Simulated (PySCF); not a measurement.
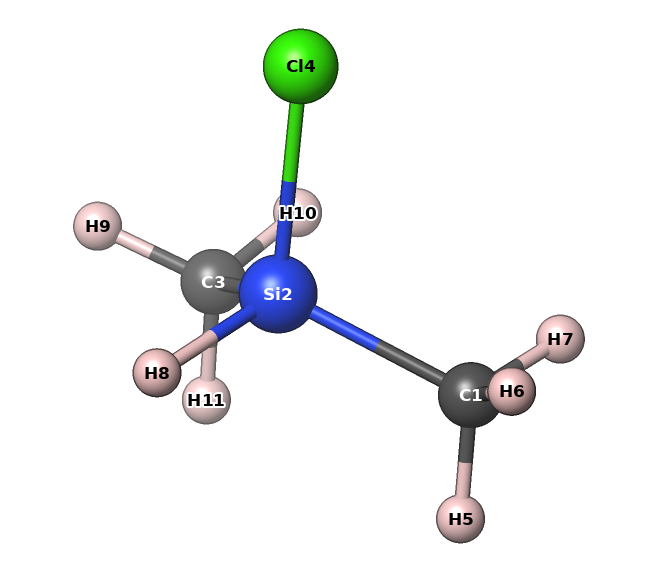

C3 lies behind Si2. The molecule seen a little off the Si2–C3 bond, Si2 in front. Atoms fade into the background with distance from the viewer. Computed geometry: PBE0-D3(BJ)/def2-SVP optimisation. No frequency run is at hand to confirm it as a minimum.

Question: What is the torsion angle Cl4–Si2–C3–H9? The sign is positive where the front bond must turn clockwise to cover the back bond.

Answer: −63°, synclinal (gauche). The bonds about Si2–C3 are staggered.

The PBE0-D3(BJ)/def2-SVP geometry optimisation behind this (11 atoms in its input) took 22 s of wall time on one thread (processor not recorded).
